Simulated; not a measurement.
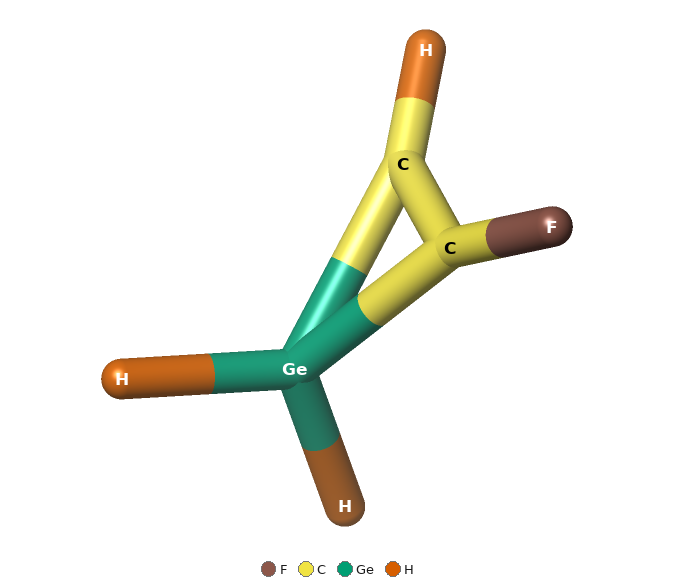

The picture shows the input geometry.

The calculation was set up as follows.

```yaml
crystal:
  periodic: [false, false, false]
  atoms:
    - {symbol: F, position_ang: [-0.615421, -2.157431, 0.558927]}
    - {symbol: C, position_ang: [-0.191465, -0.946253, 0.243620]}
    - {symbol: C, position_ang: [0.983496, -0.362683, 0.139894]}
    - {symbol: Ge, position_ang: [-0.464185, 0.855934, -0.270406]}
    - {symbol: H, position_ang: [2.034383, -0.590955, 0.255466]}
    - {symbol: H, position_ang: [-0.904218, 1.910526, 0.751318]}
    - {symbol: H, position_ang: [-0.781291, 1.222963, -1.724519]}
basis:
  gaussian: {orbitals: def2-SVP}
hamiltonian: {xc: {name: BLYP}, dispersion: d3bjatm}
md: {timestep: 1 fs, n_steps: 50, ensemble: nve, temperature: 1500, initial_velocities: maxwell_boltzmann, seed: 580}
```

It was started with:

```sh
dft run in.yaml --threads 2 --pin off --events-out ev --progress --plain --max-ram 4352MiB
```

What the program printed (its end):

```
mean field -61344.08648132 eV, -2254.3535976734 hartree, gradient 2.5e-5 eV, S^2 0.000000; 1 other end points of the search recorded, 0 dependent functions left out
the calculation of the forces begins
reference -61344.08676983 eV, -2254.3536082759 hartree; 28, 28 occupied and 61, 61 virtual orbitals, 989 factors
md step    50: t =    50.00 fs  T =   747.2 K  F+E_penalty+E_count = -61344.35317682 eV  E_kin = 0.482915 eV  conserved = -61343.87026162 eV  (29 SCF iters, 3 dispersion substeps)
Total energy: -61344.35346533 eV, -2254.3634091548 hartree
Atom 0 at    -0.532435    -2.377445     0.606248 Å, force    -0.046633     2.429399    -0.305651 eV/Å
Atom 1 at    -0.297527    -0.998425     0.272118 Å, force     0.018701    -1.878491     0.343302 eV/Å
Atom 2 at     0.897397    -0.416766     0.133940 Å, force    -1.118133     0.704178     0.137709 eV/Å
Atom 3 at    -0.451045     0.927170    -0.282265 Å, force    -0.387507    -0.379777    -0.415599 eV/Å
Atom 4 at     1.922878    -0.588924     0.354737 Å, force     1.323732    -0.396210    -0.054782 eV/Å
Atom 5 at    -0.756625     2.338604     0.323380 Å, force     0.048450    -0.349531     0.663746 eV/Å
Atom 6 at    -1.038501     1.072863    -1.701902 Å, force     0.161390    -0.129568    -0.368726 eV/Å
Dipole moment:     0.167537     0.427344    -0.021534 e Å
```

Self-consistency was reached.

Run time: the run behind this (7 atoms in its input) took 42 s on 2 threads of Intel Xeon Platinum 8488C. The host was shared with other jobs. The program was a development build.
